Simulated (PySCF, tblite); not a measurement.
# C₆H₁₂BNO: geometry, infrared bands and NMR shifts

What infrared bands and NMR shifts should C₆H₁₂BNO (`C#C[B@@-](O)([NH2+]C)C(=C)C`) show?

The runs use tblite 0.8.0 and PySCF 2.14.0, with density-fitted response routines of our own; the level of theory stands in each step. All values are computed, except where a source is named. Atoms are numbered from 0 throughout.

## 1. Starting geometry

21 atoms, charge 0, multiplicity 1; geometry from: force field or distance geometry start.

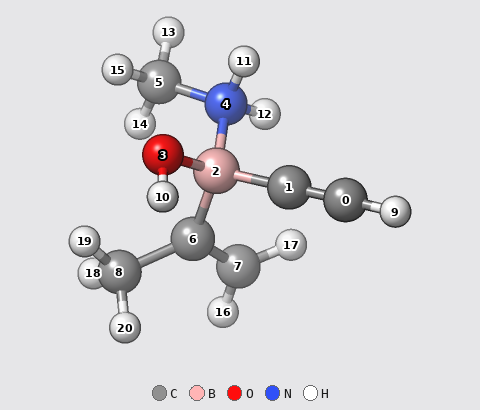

The starting geometry (carbon grey, boron pink, oxygen red, nitrogen blue, hydrogen white), atoms numbered.

## 2. Geometry optimisation with GFN2-xTB

The job: settings as JSON, then the geometry in Å.

```
{"job": {"kind": "relax", "xc": "GFN2-xTB", "basis": "xTB"}, "charge": 0, "multiplicity": 1}
C     -2.232300     2.252600     0.759000
C     -1.401500     1.535100     0.287000
B     -0.294600     0.589400    -0.298300
O     -0.458500     0.589500    -1.784800
N      1.095900     1.164400     0.066700
C      2.194500     0.383600    -0.514800
C     -0.481800    -0.886000     0.311000
C     -0.523200    -1.058000     1.650500
C     -0.558000    -2.111900    -0.568700
H     -2.986400     2.890600     1.171200
H     -1.398500     0.320500    -1.973800
H      1.164800     2.141500    -0.303700
H      1.208500     1.199700     1.108700
H      3.172500     0.860900    -0.252600
H      2.206400    -0.640400    -0.100300
H      2.125900     0.346000    -1.609000
H     -0.636800    -2.052100     2.076700
H     -0.462000    -0.227300     2.330200
H      0.213700    -2.839500    -0.261700
H     -0.390900    -1.868900    -1.633100
H     -1.566600    -2.572900    -0.460700
```

Run with:

```bash
> OMP_NUM_THREADS=1 python probes_run.py task.json out
```

This one command runs all jobs of the session in turn.

Standard output:

```text
step      E/eV     max force
  0    -737.01745    2.364
  1    -737.19489    2.525
  2    -737.22317    3.807
  3    -737.29844    1.039
  4    -737.31728    0.462
  5    -737.33000    0.328
  6    -737.34624    0.309
  7    -737.35271    0.287
  8    -737.36368    0.229
  9    -737.36916    0.189
 10    -737.37344    0.182
 11    -737.37650    0.164
 12    -737.37947    0.163
 13    -737.38184    0.124
 14    -737.38393    0.102
 15    -737.38603    0.123
 16    -737.38805    0.120
 17    -737.38957    0.105
 18    -737.39062    0.067
 19    -737.39156    0.071
 20    -737.39260    0.094
 21    -737.39360    0.097
 22    -737.39445    0.075
 23    -737.39522    0.070
 24    -737.39605    0.062
 25    -737.39692    0.078
 26    -737.39777    0.074
 27    -737.39862    0.067
 28    -737.39962    0.079
 29    -737.40075    0.082
 30    -737.40187    0.085
 31    -737.40293    0.080
 32    -737.40403    0.085
 33    -737.40522    0.097
 34    -737.40627    0.074
 35    -737.40700    0.082
 36    -737.40748    0.119
 37    -737.40816    0.072
 38    -737.40925    0.066
 39    -737.41003    0.064
 40    -737.41083    0.074
 41    -737.41162    0.100
 42    -737.41311    0.148
 43    -737.41501    0.144
 44    -737.41699    0.152
 45    -737.41795    0.174
 46    -737.41864    0.310
 47    -737.42099    0.089
 48    -737.42288    0.075
 49    -737.42859    0.383
 50    -737.43045    0.088
 51    -737.43254    0.089
 52    -737.43294    0.669
 53    -737.43775    0.115
 54    -737.43950    0.105
 55    -737.44050    0.638
 56    -737.44416    0.176
 57    -737.44574    0.167
 58    -737.45107    0.307
 59    -737.45304    0.165
 60    -737.45701    0.110
 61    -737.46091    0.123
 62    -737.46420    0.141
 63    -737.46641    0.270
 64    -737.46824    0.230
 65    -737.47144    0.104
 66    -737.47399    0.130
 67    -737.47550    0.126
 68    -737.47629    0.051
 69    -737.47671    0.042
 70    -737.47704    0.050
 71    -737.47738    0.033
 72    -737.47764    0.029
 73    -737.47782    0.024
 74    -737.47801    0.024
 75    -737.47823    0.029
 76    -737.47841    0.028
 77    -737.47854    0.025
 78    -737.47864    0.034
 79    -737.47875    0.036
 80    -737.47886    0.030
 81    -737.47895    0.016
 82    -737.47901    0.016
 83    -737.47906    0.017
 84    -737.47915    0.023
 85    -737.47928    0.033
 86    -737.47946    0.032
 87    -737.47962    0.027
 88    -737.47975    0.022
 89    -737.47988    0.026
 90    -737.48006    0.043
 91    -737.48032    0.051
 92    -737.48060    0.042
 93    -737.48081    0.032
 94    -737.48096    0.025
 95    -737.48108    0.021
 96    -737.48116    0.018
 97    -737.48121    0.013
 98    -737.48124    0.012
 99    -737.48127    0.010
100    -737.48131    0.014
101    -737.48135    0.012
102    -737.48139    0.015
103    -737.48144    0.015
104    -737.48149    0.014
105    -737.48154    0.014
106    -737.48157    0.021
107    -737.48158    0.048
108    -737.48161    0.012
109    -737.48162    0.016
110    -737.48167    0.011
111    -737.48168    0.012
112    -737.48171    0.011
113    -737.48173    0.013
114    -737.48176    0.014
115    -737.48178    0.018
116    -737.48180    0.012
117    -737.48184    0.013
118    -737.48189    0.015
119    -737.48194    0.015
120    -737.48198    0.014
121    -737.48203    0.015
122    -737.48209    0.015
123    -737.48213    0.012
124    -737.48216    0.012
125    -737.48218    0.011
126    -737.48220    0.010
```

Step by step: (not every step is listed)

```tsv
step	energy from step 0 (eV)	largest force (eV/Å)
0	0.0000	2.3635
1	-0.1774	2.5253
2	-0.2057	3.8066
3	-0.2810	1.0393
4	-0.2998	0.4620
5	-0.3125	0.3279
6	-0.3288	0.3093
7	-0.3353	0.2872
8	-0.3462	0.2294
19	-0.3741	0.0707
30	-0.3844	0.0847
41	-0.3942	0.1003
52	-0.4155	0.6694
63	-0.4490	0.2697
74	-0.4606	0.0236
85	-0.4618	0.0327
96	-0.4637	0.0177
107	-0.4641	0.0479
118	-0.4644	0.0149
121	-0.4646	0.0152
122	-0.4646	0.0149
123	-0.4647	0.0121
124	-0.4647	0.0121
125	-0.4647	0.0112
126	-0.4647	0.0098
```

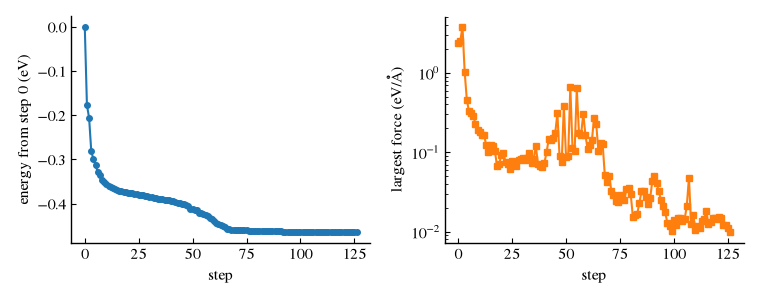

Energy and largest force along the relaxation.

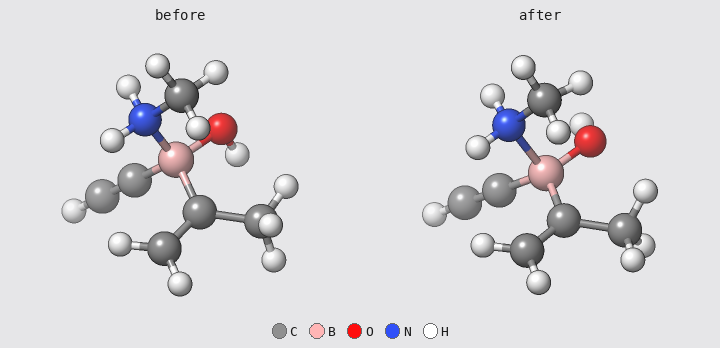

The geometry before (left) and after (right).

Distances of close pairs at the start and the end, largest changes first:

```tsv
bond	before (Å)	after (Å)	change (Å)
B2–N4	1.548	1.799	+0.251
B2–O3	1.496	1.414	-0.081
O3–H10	0.996	0.955	-0.041
N4–H12	1.049	1.015	-0.034
N4–H11	1.047	1.016	-0.031
C5–H13	1.119	1.092	-0.027
C8–H20	1.114	1.089	-0.025
C6–C7	1.351	1.328	-0.023
```

The next job starts from the end point, and lists it.

## 3. Vibrational analysis with GFN2-xTB

The job: settings as JSON, then the geometry in Å.

```
{"job": {"kind": "ir", "xc": "GFN2-xTB", "basis": "xTB"}, "charge": 0, "multiplicity": 1}
C     -2.289379     2.260062     0.766766
C     -1.519491     1.461119     0.305163
B     -0.557019     0.436381    -0.367015
O     -0.566510     0.381093    -1.780012
N      1.037453     1.167176     0.035065
C      2.148654     0.423357    -0.543343
C     -0.469724    -0.992984     0.369455
C     -0.334698    -1.103257     1.685596
C     -0.548796    -2.220525    -0.489481
H     -2.965214     2.945752     1.193186
H     -0.970645     1.148806    -2.178680
H      1.016163     2.121759    -0.311635
H      1.081053     1.180533     1.048982
H      3.106995     0.927391    -0.399241
H      2.183351    -0.561621    -0.083650
H      1.955495     0.298212    -1.607453
H     -0.277123    -2.057841     2.190002
H     -0.305346    -0.237394     2.330439
H     -0.378167    -3.130701     0.084203
H      0.177620    -2.156672    -1.297373
H     -1.533591    -2.273703    -0.951445
```

Standard output:

```text
mode    cm-1     km/mol
  1      45.4      0.59
  2      70.8      0.65
  3      94.6      0.82
  4     105.2      1.90
  5     116.8      1.15
  6     158.7      5.72
  7     174.7      1.14
  8     202.9      2.87
  9     238.5      1.72
 10     294.0     14.15
 11     329.3      0.60
 12     337.4     10.24
 13     365.2     29.28
 14     408.4     50.44
 15     444.6     47.56
 16     475.5     14.83
 17     542.8    108.86
 18     622.6     35.26
 19     658.9     22.64
 20     677.8     35.04
 21     686.1     27.18
 22     716.2    106.42
 23     889.8     91.54
 24     897.0     49.52
 25     952.6      1.75
 26     967.9      6.12
 27    1001.4    121.94
 28    1013.7     40.88
 29    1037.5     16.13
 30    1069.4    171.66
 31    1102.3     45.66
 32    1113.3    125.96
 33    1175.5     49.02
 34    1245.6     15.71
 35    1257.7      3.05
 36    1393.5      1.24
 37    1402.7      2.50
 38    1433.8      7.35
 39    1464.3      2.74
 40    1472.3      0.99
 41    1483.8     24.78
 42    1492.8      4.40
 43    1500.5     36.08
 44    1692.2      6.04
 45    2223.5      2.75
 46    2975.4     62.27
 47    3002.4     61.44
 48    3007.8     30.14
 49    3026.2     28.38
 50    3037.5      4.05
 51    3049.8     86.90
 52    3051.2      5.83
 53    3070.1     84.86
 54    3342.3     13.01
 55    3378.4      2.57
 56    3399.6      4.32
 57    3663.1      3.83
```

Hardware: 1 thread of Arm Neoverse N1, shared host.

The strongest bands and the atoms that carry them (share of the mass-weighted mode):

```tsv
cm⁻¹	km/mol	atoms
543	108.9	B2 30 %, C6 22 %, C1 13 %, O3 10 %
716	106.4	H17 27 %, H16 24 %, H9 19 %, B2 15 %
890	91.5	B2 29 %, H10 25 %
1001	121.9	H11 20 %, H12 17 %, H13 12 %
1069	171.7	B2 59 %, O3 12 %
1113	126.0	H10 40 %, B2 30 %
3050	86.9	H16 74 %, H14 13 %
3070	84.9	H17 84 %
```

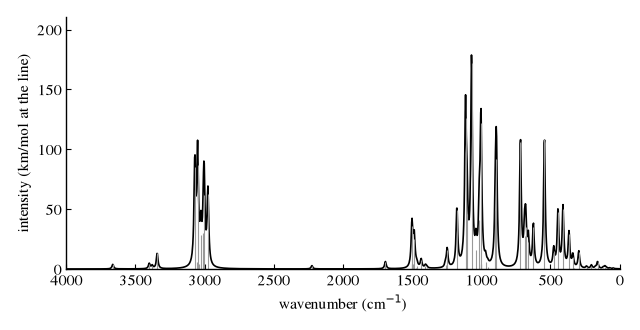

The infrared spectrum from these modes, unscaled. Lines are broadened to a width of 14 cm⁻¹ (Lorentzian).

## 4. Nuclear shieldings: PBE0/pcSseg-1

Settings changed since step 3:

```diff
@@ -1,2 +1,2 @@
-{"job": {"kind": "ir", "xc": "GFN2-xTB", "basis": "xTB"}, "charge": 0, "multiplicity": 1}
+{"job": {"kind": "nmr", "xc": "PBE0", "basis": "pcSseg-1"}, "charge": 0, "multiplicity": 1}
 C     -2.289379     2.260062     0.766766
```

With the program's defaults for keys left out, this is: GIAO PBE0/pcSseg-1 NMR shielding, non-relativistic, gas phase.

Standard output:

```text
coarse grid: 17192 points
cycle   1  E = -389.9446584832  dE =  1.018e+00  |g| = 8.255e-01  |ddm| = 4.014e+00
cycle   2  E = -389.8162637941  dE =  1.284e-01  |g| = 1.164e+00  |ddm| = 2.010e+00
cycle   3  E = -390.0887660694  dE = -2.725e-01  |g| = 1.889e-01  |ddm| = 1.283e+00
cycle   4  E = -390.0960731333  dE = -7.307e-03  |g| = 7.177e-02  |ddm| = 1.867e-01
cycle   5  E = -390.0969486856  dE = -8.756e-04  |g| = 4.005e-02  |ddm| = 7.261e-02
cycle   6  E = -390.0973309482  dE = -3.823e-04  |g| = 4.662e-03  |ddm| = 3.411e-02
cycle   7  E = -390.0973352837  dE = -4.336e-06  |g| = 2.081e-03  |ddm| = 5.715e-03
final grid: 165120 points
cycle   8  E = -390.1588245501  dE = -7.384e-05  |g| = 9.968e-03  |ddm| = 6.440e-02
cycle   9  E = -390.1588119087  dE =  1.264e-05  |g| = 1.251e-02  |ddm| = 1.992e-02
cycle  10  E = -390.1588478761  dE = -3.597e-05  |g| = 2.179e-03  |ddm| = 1.131e-02
cycle  11  E = -390.1588489042  dE = -1.028e-06  |g| = 4.973e-04  |ddm| = 1.900e-03
cycle  12  E = -390.1588489437  dE = -3.950e-08  |g| = 3.055e-04  |ddm| = 5.513e-04
cycle  13  E = -390.1588489659  dE = -2.222e-08  |g| = 5.943e-05  |ddm| = 2.753e-04
cycle  14  E = -390.1588489667  dE = -7.689e-10  |g| = 2.159e-05  |ddm| = 6.803e-05
converged SCF energy = -390.1588489667

GIAO shielding tensors (ppm)
atom      isotropic    diamagn.    paramagn.     s11        s22        s33       span
  0 C       96.959     263.268    -166.309     21.404     27.769    241.704    220.301
  1 C       85.530     262.230    -176.700    -25.015    -13.421    295.025    320.040
  2 B      104.442     185.448     -81.006     92.168    104.300    116.859     24.691
  3 O      281.736     384.339    -102.603    255.179    282.161    307.868     52.688
  4 N      187.930     323.024    -135.094    156.011    202.377    205.403     49.392
  5 C      161.786     245.217     -83.432    144.299    153.073    187.985     43.686
  6 C       20.010     262.225    -242.215   -106.828     -7.169    174.026    280.855
  7 C       64.592     253.924    -189.331    -48.091     95.096    146.772    194.864
  8 C      159.265     245.507     -86.243    147.379    148.320    182.095     34.715
  9 H       30.069      34.983      -4.914     25.035     25.181     39.989     14.954
 10 H       30.752      30.999      -0.247     22.993     26.795     42.469     19.476
 11 H       29.769      32.475      -2.706     23.819     28.364     37.123     13.304
 12 H       29.534      34.466      -4.932     25.042     26.623     36.936     11.894
 13 H       29.555      27.293       2.262     24.208     27.140     37.316     13.108
 14 H       29.234      30.360      -1.126     24.162     29.750     33.790      9.628
 15 H       28.726      29.214      -0.488     24.047     28.773     33.358      9.311
 16 H       26.069      31.482      -5.413     23.250     25.289     29.668      6.418
 17 H       26.480      33.412      -6.932     23.047     25.267     31.128      8.082
 18 H       29.992      29.622       0.370     26.506     28.506     34.964      8.458
 19 H       29.543      30.037      -0.494     25.339     30.125     33.164      7.825
 20 H       29.437      28.308       1.130     25.438     27.981     34.893      9.455
```

It took 73 s on 1 thread of Arm Neoverse N1, shared host; peak memory 0.96 GiB.

Shifts follow as δ = σ(reference) − σ, with reference shieldings (ppm) from runs at the same level and on the same kind of geometry: 1H TMS 31.72, 13C TMS 186.9, 15N NH3 267.7, 17O H2O 336.1, 11B BF3·OEt2 100.1. The references are single molecules in the gas phase, so shifts against H2O, NH3, PH3, H3PO4 or CFCl3 are not on the usual liquid scales and can be off by tens of ppm. Atoms listed in one row are averaged.

```tsv
atoms	environment	σ (ppm)	δ (ppm)	δ scaled to CDCl3
C6	fully substituted alkene carbon	20.0	166.9	161.0
C7	terminal =CH2 carbon	64.6	122.3	117.5
C1	alkyne carbon	85.5	101.4	97.0
C0	terminal alkyne carbon	97.0	90.0	85.9
C8	allylic methyl carbon	159.3	27.7	25.1
C5	methyl carbon bonded to N	161.8	25.1	22.6
H16	hydrogen on a terminal =CH2 carbon	26.07	5.65	5.43
H17	hydrogen on a terminal =CH2 carbon	26.48	5.24	5.04
H13, H14, H15	hydrogen on a methyl carbon bonded to N	29.17	2.55	2.51
H12	hydrogen on a donor nitrogen of a Lewis adduct	29.53	2.18	–
H18, H19, H20	hydrogen on an allylic methyl carbon	29.66	2.06	2.05
H11	hydrogen on a donor nitrogen of a Lewis adduct	29.77	1.95	–
H9	hydrogen on a terminal alkyne carbon	30.07	1.65	1.66
H10	hydrogen on an oxygen bonded to B	30.75	0.96	–
B2	boron bonded to 2 C, N, O	104.4	-4.4	–
O3	oxygen bonded to B, H	281.7	54.3	–
N4	donor nitrogen of a Lewis adduct	187.9	79.8	–
```

The scaled column applies a straight-line fit of computed shieldings to shifts measured in CDCl3 (root-mean-square error 0.16 ppm for H, 1.9 ppm for C).

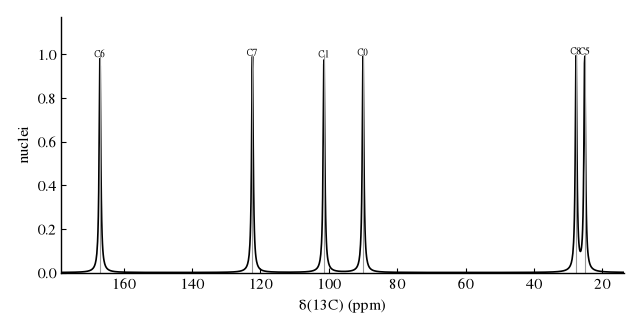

13C lines at the computed shifts, without couplings. Lines are broadened to a width of 0.57 ppm (Lorentzian).

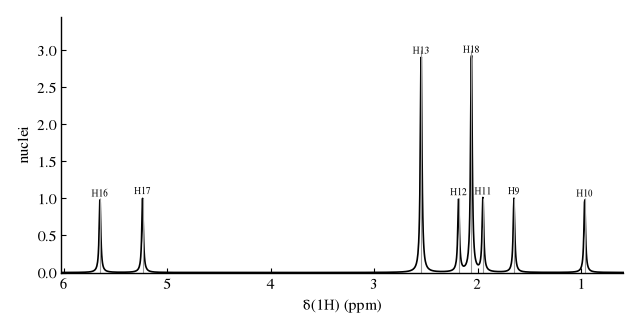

1H lines at the computed shifts, without couplings. Lines are broadened to a width of 0.02 ppm (Lorentzian).

The run also stored atomic charges by several schemes (e):

```tsv
atoms	Mulliken	IAO	Hirshfeld	ESP fit
C0	-0.37	-0.26	-0.14	-0.24
C1	-0.09	-0.15	-0.13	-0.54
B2	0.80	0.24	0.13	0.77
O3	-0.47	-0.61	-0.28	-0.81
N4	-0.47	-0.33	-0.07	-0.38
C5	-0.14	-0.32	-0.05	-0.11
C6	-0.57	-0.08	-0.06	0.24
C7	-0.13	-0.34	-0.13	-0.62
C8	-0.16	-0.41	-0.12	-0.54
```

ESP fit charges:

C0 -0.24; C1 -0.54; B2 0.77; O3 -0.81; N4 -0.38; C5 -0.11; C6 0.24; C7 -0.62; C8 -0.54; H9 0.26; H10 0.43; H11 0.27; H12 0.25; H13 0.07; H14 0.07; H15 0.10; H16 0.19; H17 0.18; H18 0.14; H19 0.13; H20 0.14

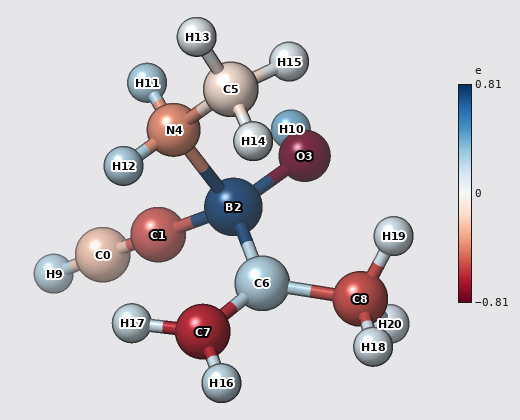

ESP fit charges, as colours on the atoms.

Mayer bond orders: C0–C1 2.59, C1–B2 0.83, B2–O3 1.11, B2–N4 0.38, N4–C5 0.96, B2–C6 0.77, C6–C7 1.98, C6–C8 1.08.

## 5. Summary of results

| quantity | value |
| --- | --- |
| strongest single infrared mode (GFN2-xTB) | 1069 cm⁻¹, 172 km/mol |
| zero-point energy (GFN2-xTB) | 107.3 kcal/mol |
| 13C shifts against TMS (PBE0/pcSseg-1) | 166.9, 122.3, 101.4, 90.0, 27.7, 25.1 ppm |
| 1H shifts against TMS (PBE0/pcSseg-1, means over atoms taken as alike) | 5.65, 5.24, 2.55, 2.18, 2.06, 1.95, 1.65, 0.96 ppm |
| 11B shifts against BF3·OEt2 (PBE0/pcSseg-1) | -4.4 ppm |
| 17O shifts against H2O (PBE0/pcSseg-1) | 54.3 ppm |
| 15N shifts against NH3 (PBE0/pcSseg-1) | 79.8 ppm |

Relaxing lowered the energy by 0.465 eV in 126 steps; the close pair that moved most is B2–N4, from 1.548 to 1.799 Å. All 57 modes are real, so the xTB geometry is a minimum. The strongest single mode, at 1069 cm⁻¹, moves mainly B2. Unscaled tight-binding wavenumbers are off by several per cent, some by more. Its intensities can rank the bands wrongly. At PBE0/pcSseg-1: The widest tensor belongs to C1: span 320 ppm, with a paramagnetic part of -177 ppm.
